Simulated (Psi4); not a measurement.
# wB97X-V/6-31G(d) (spherical functions) run of GaSiH4OF (SMILES [F][GaH][O][SiH3])

What is the vertical ionisation energy of GaSiH4OF at wB97X-V/6-31G* (spherical functions)? 

The calculation is run with Psi4 1.11.

2 further runs of the same task are left out: 1 that didn't finish, 1 set aside as unsound or not needed.

## 1. Starting point

The species is GaSiH4OF (8 atoms), meant as a singlet with charge 0. As SMILES, `[F][GaH][O][SiH3]`. The coordinates come from a PBE0-D4/def2-TZVP relaxation. This is one conformer, not always the lowest.

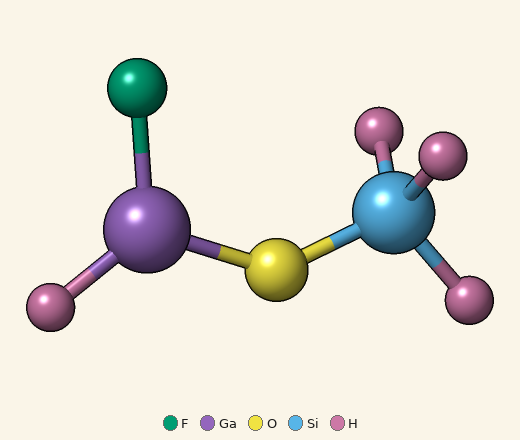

Viewed from a chosen angle; fluorine teal, gallium purple, oxygen yellow, silicon blue, hydrogen pink.

## 2. A single-point energy at wB97X-V/6-31G(d) (spherical functions)

Contents of calc.in:

```
memory 2.2 GB

molecule mol {
  0 1
  F      1.61968426     2.78167686     3.48881237
  Ga     2.50180842     2.30584382     0.33542639
  O      0.60886976     0.04686521    -1.21698362
  Si    -1.80053105    -1.78730297    -0.56521708
  H      4.71127620     3.74959458    -0.87513217
  H     -2.43302239    -3.24503770    -2.87843083
  H     -1.16898458    -3.57970820     1.50592275
  H     -4.03891165    -0.27174262     0.20560220
  units au
  symmetry c1
  no_reorient
  no_com
}

set puream true
set e_convergence 1e-09
set d_convergence 1e-08
set scf_type pk
set dft_radial_points 99
set dft_spherical_points 590

e_tot, wfn = energy('wb97x-v/6-31G*', return_wfn=True)
print_variables()
```

Launch:

```console
$ psi4 -n 1 calc.in calc.out
```

calc.out:

```text
[...]
  Running in c1 symmetry.
[...]
  Nuclear repulsion =  350.543607697449147
[...]
  Multiplicity = 1
[...]
  Nalpha       = 33
  Nbeta        = 33
[...]
    Number of basis functions: 86
[...]
   @RKS iter   1: -2389.60944932989378   -2.47051e+00   3.34880e-02 ADIIS/DIIS
[...]
   @RKS iter  13: -2391.32447499869841   -1.18234e-11   3.71880e-09 DIIS
[...]
    Orbital Energies [Eh]
    ---------------------
    Doubly Occupied:
       1A   -372.427894     2A    -66.149300     3A    -46.020676
       4A    -40.770025     5A    -40.764803     6A    -40.764633
       7A    -24.726919     8A    -19.230110     9A     -5.667539
      10A     -5.401007    11A     -3.957715    12A     -3.946891
      13A     -3.945577    14A     -3.752201    15A     -3.749735
      16A     -3.749689    17A     -1.252986    18A     -1.112298
      19A     -0.989512    20A     -0.989438    21A     -0.987597
      22A     -0.983084    23A     -0.972165    24A     -0.669296
      25A     -0.590947    26A     -0.524281    27A     -0.515782
      28A     -0.500578    29A     -0.482682    30A     -0.477278
      31A     -0.457662    32A     -0.410419    33A     -0.408995
[...]
  @RKS Final Energy: -2391.32447499869841
   => Energetics <=
    Nuclear Repulsion Energy =            350.5436076974491471
    One-Electron Energy =               -4028.8137333637801021
    Two-Electron Energy =                1375.4214881881600832
    DFT Exchange-Correlation Energy =     -88.7492107199958440
    Empirical Dispersion Energy =           0.0000000000000000
    VV10 Nonlocal Energy =                  0.2733731994682082
    Total Energy =                      -2391.3244749986984061
[...]
 Multipole Moments:
 ------------------------------------------------------------------------------------
     Multipole            Electronic (a.u.)      Nuclear  (a.u.)        Total (a.u.)
 ------------------------------------------------------------------------------------
 L = 1.  Multiply by 2.5417464519 to convert [e a0] to [Debye]
 Dipole X            :        -68.4619695           68.8671003            0.4051309
 Dipole Y            :        -68.3382302           68.5220363            0.1838061
 Dipole Z            :        -22.5356005           22.1065833           -0.4290172
 Magnitude           :                                                    0.6180384
[...]
```

Wall time 3.1 min (1 thread of AMD EPYC 7R43 (Zen 3), shared host); peak memory 1.2 GiB.

## 3. The doublet cation at the same level

Contents of run.py:

```python
import numpy as np
from ase.calculators.psi4 import Psi4
from ase import Atoms

mol = Atoms(['F', 'Ga', 'O', 'Si', 'H', 'H', 'H', 'H'], positions=[
    [0.857100, 1.472000, 1.846200],
    [1.323900, 1.220200, 0.177500],
    [0.322200, 0.024800, -0.644000],
    [-0.952800, -0.945800, -0.299100],
    [2.493100, 1.984200, -0.463100],
    [-1.287500, -1.717200, -1.523200],
    [-0.618600, -1.894300, 0.796900],
    [-2.137300, -0.143800, 0.108800],
])
calc = Psi4(atoms=mol, method='wb97x-v', basis='6-31G*', memory='2200MB', num_threads=1, charge=1, multiplicity=2, label='fgah4osi', reference='uks')
calc.psi4.set_options({'puream': True, 'e_convergence': 1e-09, 'd_convergence': 1e-08, 'scf_type': 'pk', 'dft_radial_points': 99, 'dft_spherical_points': 590, 'maxiter': 100})
mol.calc = calc

print(f'energy: {mol.get_potential_energy():.6f} eV')
```

Launch:

```console
$ python run.py
```

fgah4osi.dat:

```text
[...]
  Running in c1 symmetry.
[...]
  Nuclear repulsion =  350.543607574192208
[...]
  Multiplicity = 2
[...]
  Nalpha       = 33
  Nbeta        = 32
[...]
    Number of basis functions: 86
[...]
   @UKS iter   1: -2389.17026300646830   -2.03132e+00   3.34999e-02 ADIIS/DIIS
[...]
   @UKS iter  25: -2390.91223549542565   -1.81899e-11   5.27268e-09 DIIS
[...]
   @S^2 Observed:                7.626001498E-01
[...]
    Orbital Energies [Eh]
    ---------------------
    Alpha Occupied:
       1A   -372.632354     2A    -66.400934     3A    -46.225050
       4A    -40.974343     5A    -40.969590     6A    -40.968614
       7A    -24.907376     8A    -19.552167     9A     -5.871858
      10A     -5.656768    11A     -4.161500    12A     -4.152887
      13A     -4.148241    14A     -4.008201    15A     -4.006874
      16A     -4.002989    17A     -1.431693    18A     -1.420924
      19A     -1.195228    20A     -1.194680    21A     -1.190046
      22A     -1.189489    23A     -1.179905    24A     -0.938049
      25A     -0.839530    26A     -0.807914    27A     -0.772650
      28A     -0.730808    29A     -0.710959    30A     -0.672190
      31A     -0.664682    32A     -0.658841    33A     -0.637444
[...]
  @UKS Final Energy: -2390.91223549542565
   => Energetics <=
    Nuclear Repulsion Energy =            350.5436075741922082
    One-Electron Energy =               -4013.9763878964395190
    Two-Electron Energy =                1360.8189361273887243
    DFT Exchange-Correlation Energy =     -88.5689352086503021
    Empirical Dispersion Energy =           0.0000000000000000
    VV10 Nonlocal Energy =                  0.2705439080827002
    Total Energy =                      -2390.9122354954261027
[...]
 Multipole Moments:
 ------------------------------------------------------------------------------------
     Multipole            Electronic (a.u.)      Nuclear  (a.u.)        Total (a.u.)
 ------------------------------------------------------------------------------------
 L = 1.  Multiply by 2.5417464519 to convert [e a0] to [Debye]
 Dipole X            :          7.2650871           -8.6385001           -1.3734130
 Dipole Y            :          7.1769901           -8.7550531           -1.5780630
 Dipole Z            :          2.2212014           -3.1736654           -0.9524640
 Magnitude           :                                                    2.2986374
[...]
```

Standard output:

```text
energy: -65060.035790 eV
```

Wall time 6.1 min (1 thread of AMD EPYC 7R43 (Zen 3), shared host); peak memory 1.2 GiB.

## 4. What came out

At wB97X-V/6-31G* (spherical functions):

```
                                          quantity           value
                    singlet GaSiH4OF: total energy  -2391.32447 Eh
                   singlet GaSiH4OF: dipole moment          1.57 D
                     singlet GaSiH4OF: HOMO energy       -11.13 eV
                     singlet GaSiH4OF: LUMO energy         0.89 eV
                   singlet GaSiH4OF: HOMO–LUMO gap        12.02 eV
                      doublet cation: total energy  -2390.91224 Eh
doublet cation: HOMO energy (highest over α and β)       -17.32 eV
 doublet cation: LUMO energy (lowest over α and β)       -11.31 eV
                              doublet cation: ⟨S²⟩           0.763
vertical ionisation energy (to the doublet cation)       11.218 eV
```

The vertical ionisation energy comes to 11.22 eV (259 kcal/mol). −ε(HOMO) before ionisation, 11.13 eV, is 0.09 eV below this ionisation energy.
